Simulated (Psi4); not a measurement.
# OMP2/def2-TZVP (density fitting for correlation) run of CBrO+ (SMILES [O+]#CBr)

Aim: the vertical ionisation energy of CBrO+ at OMP2/def2-TZVP (density fitting for correlation), from 2 runs. 

Program for the calculation: Psi4 1.11.

## 1. The system as given

CBrO+ has 3 atoms, charge +1, and is taken as a singlet. SMILES: `[O+]#CBr`. Geometry: relaxed at GFN2-xTB.

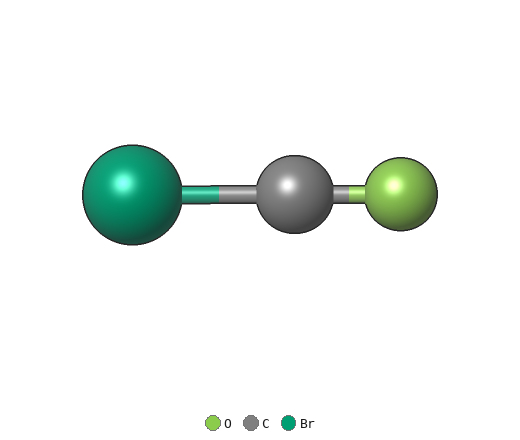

The structure, seen from a chosen angle (oxygen green, carbon grey, bromine teal).

## 2. The energy at OMP2/def2-TZVP (density fitting for correlation)

Input file cbro_ase.py:

```python
import numpy as np
from ase.calculators.psi4 import Psi4
from ase import Atoms

a = Atoms(['O', 'C', 'Br'], positions=[
    [1.129250, 0.192530, 0.642000],
    [0.169940, 0.028470, 0.096560],
    [-1.299200, -0.221000, -0.738560],
])
calc = Psi4(atoms=a, method='omp2', basis='def2-TZVP', memory='1600MB', num_threads=1, charge=1, multiplicity=1, label='cbro')
calc.psi4.set_options({'puream': True, 'e_convergence': 1e-09, 'd_convergence': 1e-08, 'scf_type': 'pk', 'num_frozen_docc': 11})
a.calc = calc

print(f'energy: {a.get_potential_energy():.6f} eV')
```

Started as:

```bash
$ python cbro_ase.py
```

cbro.dat, cut to the lines that bear on the results:

```text
[...]
  Running in c1 symmetry.
[...]
  Nuclear repulsion =  140.291599669228219
[...]
  Multiplicity = 1
[...]
  Nalpha       = 24
  Nbeta        = 24
[...]
    Number of basis functions: 110
[...]
   @RHF iter   2: -2684.72614724812820   -1.35428e-01   6.91486e-03 DIIS/ADIIS
[...]
   @RHF iter  11: -2684.85744832095043   -1.72804e-11   1.12510e-08 DIIS
[...]
	DF-MP2 Total Energy (a.u.)         : -2685.49371120998148
[...]
	DF-MP2 Total Energy (a.u.)         : -2685.50728811393310
[...]
	DF-OMP2 Total Energy (a.u.)        : -2685.50728811394083
[...]
```

On the terminal:

```text
energy: -73076.375488 eV
```

It took 83 s on 1 thread of AMD EPYC 7R43 (Zen 3), shared host; peak memory 0.53 GiB.

## 3. Doublet [CBrO]2+

Input file input.json:

```json
{
  "schema_name": "qcschema_input",
  "schema_version": 1,
  "molecule": {
    "schema_name": "qcschema_molecule",
    "schema_version": 2,
    "symbols": ["O", "C", "Br"],
    "geometry": [2.13397323, 0.36382897, 1.21320417, 0.32114006, 0.0538005, 0.18247195, -2.45513218, -0.41762947, -1.39567613],
    "molecular_charge": 2,
    "molecular_multiplicity": 2,
    "fix_symmetry": "c1",
    "fix_com": true,
    "fix_orientation": true
  },
  "driver": "energy",
  "model": {
    "method": "omp2",
    "basis": "def2-TZVP"
  },
  "keywords": {
    "reference": "uhf",
    "puream": true,
    "e_convergence": 1e-09,
    "d_convergence": 1e-08,
    "scf_type": "pk",
    "num_frozen_docc": 11,
    "maxiter": 200
  }
}
```

Started as:

```bash
$ psi4 --qcschema input.json -n 1 --memory 1600MB
```

stdout, cut to the lines that bear on the results:

```text
[...]
  Running in c1 symmetry.
[...]
  Nuclear repulsion =  140.291599686852976
[...]
  Multiplicity = 2
[...]
  Nalpha       = 24
  Nbeta        = 23
[...]
    Number of basis functions: 110
[...]
   @UHF iter   2: -2684.02134936799030   -1.49523e-01   6.48652e-03 ADIIS/DIIS
[...]
   @UHF iter  18: -2684.15718495204828   -8.82665e-10   4.29305e-08 DIIS
[...]
   @S^2 Expected:                7.500000000E-01
[...]
	DF-MP2 Total Energy (a.u.)         : -2684.73844318542660
[...]
	DF-SCS-MP2 Total Energy (a.u.)     : -2684.74241580619901
[...]
	DF-SCS-OMP2 Total Energy (a.u.)    : -2684.74241580619901
	DF-SOS-OMP2 Total Energy (a.u.)    : -2684.68231490030394
	DF-SCS(N)-OMP2 Total Energy (a.u.) : -2684.45435147675380
[...]
	DF-OMP2 Total Energy (a.u.)        : -2684.77173491804069
[...]
```

The result, in JSON:

```text
{
 "driver": "energy",
 "model": {
  "method": "omp2",
  "basis": "def2-TZVP"
 },
 "success": true,
 "return_result": -2684.7717349180407,
 "properties": {
  "calcinfo_nbasis": 110,
  "calcinfo_nmo": 110,
  "calcinfo_nalpha": 24,
  "calcinfo_nbeta": 23,
  "calcinfo_natom": 3,
  "nuclear_repulsion_energy": 140.29159968685298,
  "return_energy": -2684.7717349180407,
  "scf_one_electron_energy": -3982.931969668749,
  "scf_two_electron_energy": 1158.4831850297494,
  "scf_dipole_moment": [-2.5373449432136965, -0.4320737275111721, -1.4424654550748386],
  "scf_total_energy": -2684.1571849521465,
  "scf_iterations": 19,
  "mp2_same_spin_correlation_energy": -0.16477633096839417,
  "mp2_opposite_spin_correlation_energy": -0.4164819023119143,
  "mp2_singles_energy": 0.0,
  "mp2_doubles_energy": -0.5812582332803085,
  "mp2_correlation_energy": -0.5812582332800957,
  "mp2_total_energy": -2684.7384431854266
 }
}
```

It took 5.9 min on 1 thread of AMD EPYC 7R43 (Zen 3), shared host; peak memory 0.49 GiB.

## 4. Summary of results

At OMP2/def2-TZVP (density fitting for correlation), 11 core orbitals frozen:

| quantity | value |
| --- | --- |
| singlet CBrO+: total energy | -2685.50729 Eh |
| singlet CBrO+: HOMO energy (Hartree–Fock orbitals) | -20.32 eV |
| singlet CBrO+: LUMO energy (Hartree–Fock orbitals) | -4.35 eV |
| singlet CBrO+: HOMO–LUMO gap (Hartree–Fock orbitals) | 15.97 eV |
| singlet CBrO+: correlation energy (11 core orbitals frozen) | -649.8 mEh |
| doublet [CBrO]2+: total energy | -2684.77173 Eh |
| doublet [CBrO]2+: HOMO energy (Hartree–Fock orbitals) (highest over α and β) | -28.57 eV |
| doublet [CBrO]2+: LUMO energy (Hartree–Fock orbitals) (lowest over α and β) | -17.83 eV |
| doublet [CBrO]2+: correlation energy (11 core orbitals frozen) | -614.5 mEh |
| doublet [CBrO]2+: ⟨S²⟩ | 0.926 |
| vertical ionisation energy (to the doublet dication) | 20.015 eV |

What this shows: The vertical ionisation energy comes to 20.02 eV (462 kcal/mol). ⟨S²⟩ (doublet [CBrO]2+) is 0.93 where a pure doublet has 0.75: the reference is spin-contaminated.
